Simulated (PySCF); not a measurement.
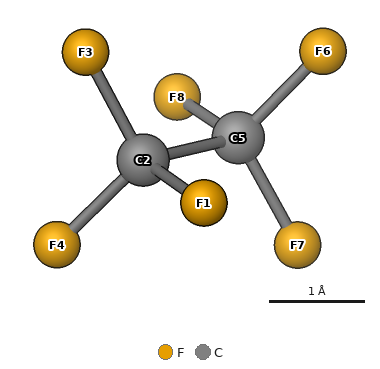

The structure as given in the input (ball-and-stick view, seen at a tilt; atoms are numbered from 1 in the order of the input). Bond lengths as drawn: C–C 1.54 Å and C–F 1.32 Å.

# Run report: C2F6, excited-state calculation

The run: excited-state calculation of C2F6 (hexafluoroethane), SMILES FC(F)(F)C(F)(F)F. Method and program: TDDFT CAM-B3LYP/def2-SVPD, vertical, gas phase, core orbitals frozen in the response (PySCF 2.14.0).

The geometry comes from this level: PBE0-D3(BJ)/def2-SVP.

## Input file
```
{"job": {"kind": "uv", "xc": "CAM-B3LYP", "basis": "def2-SVPD", "nstates": 6, "ntriplets": 0}, "charge": 0, "multiplicity": 1}
F      1.383467    -0.306134    -1.023454
C      0.759228    -0.075156     0.120415
F      1.238661     1.034237     0.660295
F      0.974942    -1.088118     0.944775
C     -0.754706     0.079559    -0.132677
F     -0.971293     1.107833    -0.937491
F     -1.230251    -1.020279    -0.695040
F     -1.381933     0.286881     1.014046
```

The first line tells a small driver script what to run in PySCF; the rest is the geometry in Å.

Run on 1 CPU thread, shared host.

Command:
```bash
OMP_NUM_THREADS=1 python <driver script> task.json out
```

## Log
```
coarse grid: 8688 points
cycle   1  E = -674.2818445143  dE =  1.654e+00  |g| = 1.257e+00  |ddm| = 3.178e+00
cycle   2  E = -674.1265353538  dE =  1.553e-01  |g| = 1.686e+00  |ddm| = 2.088e+00
cycle   3  E = -674.5645263442  dE = -4.380e-01  |g| = 6.831e-02  |ddm| = 1.162e+00
cycle   4  E = -674.5652457194  dE = -7.194e-04  |g| = 2.289e-02  |ddm| = 8.252e-02
cycle   5  E = -674.5653383494  dE = -9.263e-05  |g| = 2.509e-03  |ddm| = 2.110e-02
cycle   6  E = -674.5653401576  dE = -1.808e-06  |g| = 5.314e-04  |ddm| = 5.209e-03
final grid: 92040 points
cycle   7  E = -674.6469477672  dE = -2.847e-05  |g| = 4.314e-03  |ddm| = 3.857e-02
cycle   8  E = -674.6469469092  dE =  8.580e-07  |g| = 4.989e-03  |ddm| = 6.016e-03
cycle   9  E = -674.6469504902  dE = -3.581e-06  |g| = 2.638e-04  |ddm| = 2.975e-03
cycle  10  E = -674.6469505026  dE = -1.249e-08  |g| = 9.040e-05  |ddm| = 3.665e-04
cycle  11  E = -674.6469505042  dE = -1.538e-09  |g| = 8.872e-06  |ddm| = 8.566e-05
cycle  12  E = -674.6469505042  dE = -1.182e-11  |g| = 5.962e-06  |ddm| = 1.231e-05
```

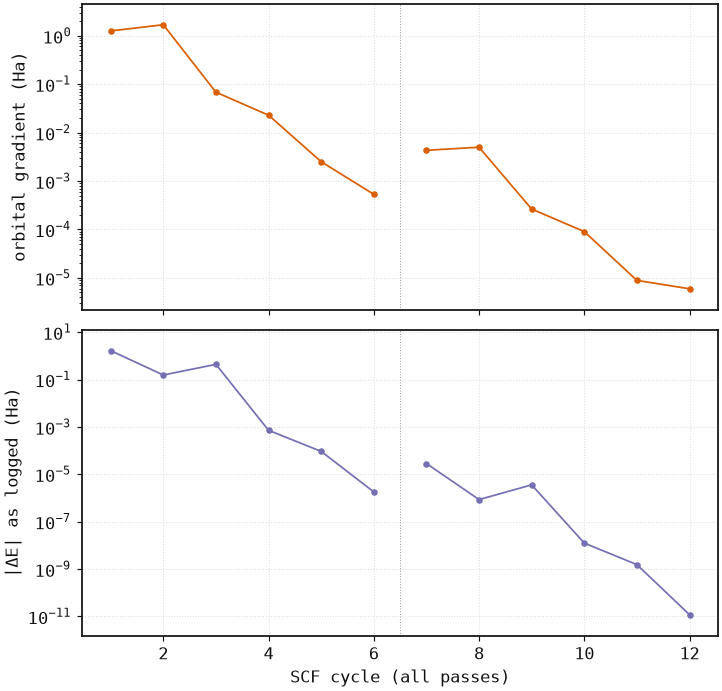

Convergence of the self-consistent field: orbital gradient and size of the energy change against the SCF cycle. The dotted line marks the change from a coarse to the final integration grid. The first 6 cycles use a coarse grid, the final grid takes over at cycle 7, and the field converges after 12 cycles in all.

```
converged SCF energy = -674.6469505042

Static polarisability (au): isotropic 31.609, principal 31.576 31.585 31.666

Singlet excitations
state   eV       nm        f      main configurations
  1  11.3887    108.9   0.00000   H->L 0.96
  2  11.7784    105.3   0.03030   H->L+2 0.72, H->L+6 0.18
  3  11.7795    105.3   0.03030   H->L+3 0.72, H->L+7 0.18
  4  12.3245    100.6   0.00000   H-1->L 0.83, H-2->L+1 0.11
  5  12.4535     99.6   0.20516   H->L+1 0.92
  6  12.4714     99.4   0.00000   H-2->L 0.75, H-1->L+1 0.17
```

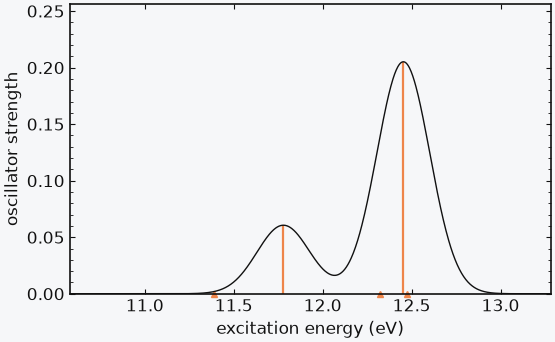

Computed excitations as sticks (degenerate states added up, dark ones marked on the axis), with a Gaussian envelope of 0.35 eV full width at half maximum, scaled to the tallest. Of the 6 states the lowest lies at 11.39 eV (f = 0.000); the strongest line is at 12.45 eV, or 100 nm (f = 0.205).

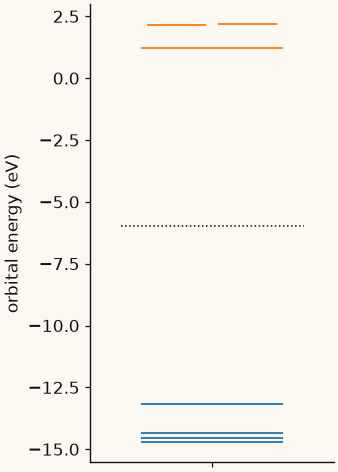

Orbital energies near the frontier; the dotted line parts filled from empty levels, and levels within 0.02 eV of each other stand side by side. Highest filled −13.18 eV, lowest empty 1.22 eV, 14.40 eV apart.

## Key numbers

- outcome: converged
- total energy: −674.646951 hartree
- HOMO: −13.18 eV
- LUMO: 1.22 eV
- dipole moment: 0.00 D
- mean polarisability: 31.61 a.u.
- lowest excitation: 11.39 eV
- wall time: 45 s
- peak memory: 0.89 GiB

Hardware used: one thread of Arm Neoverse N1. The machine was shared with other jobs.
